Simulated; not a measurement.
# States layer by layer in 1T-CoCl₂ under 1T-TiSSe

The density of states of 1T-CoCl₂ under 1T-TiSSe, projected onto the atoms of each layer (PBE+U-D3(BJ), 18 × 18 k-points in the plane). Symbols along the top name the layers, the dashed line is the Fermi level. The brightest or darkest 1 % of values share one colour.

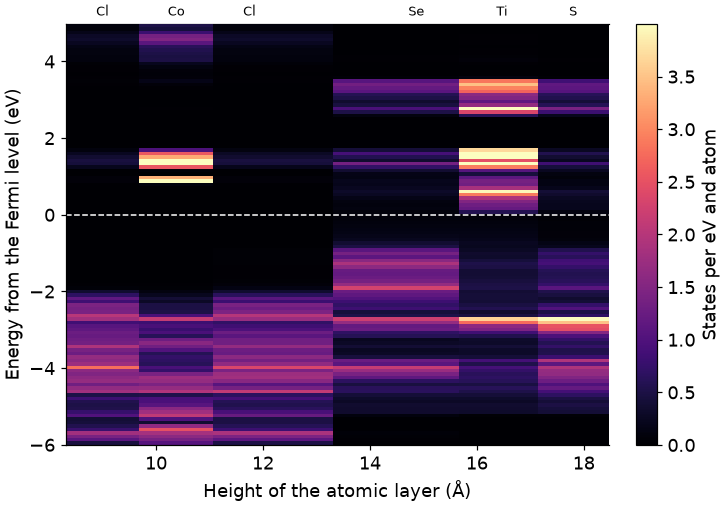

Within 1 eV of the Fermi level the Ti layer at 16.5 Å has the most states, 0.94 per eV and atom, and the Cl layers at 9.0 and 11.7 Å the fewest, 0.01. Both sheets share one cell in the plane, so at least one of them is strained.

Unless a measurement is named, the values are calculated.

Cost of the run (SCF, bands and DOS, PBE+U-D3(BJ), spin-polarised, TiCoSeSCl2, 6 atoms, k-mesh 18×18×1, cutoff 420 eV): 3.5 min of wall time on 4 threads of Arm Neoverse V1, shared host.
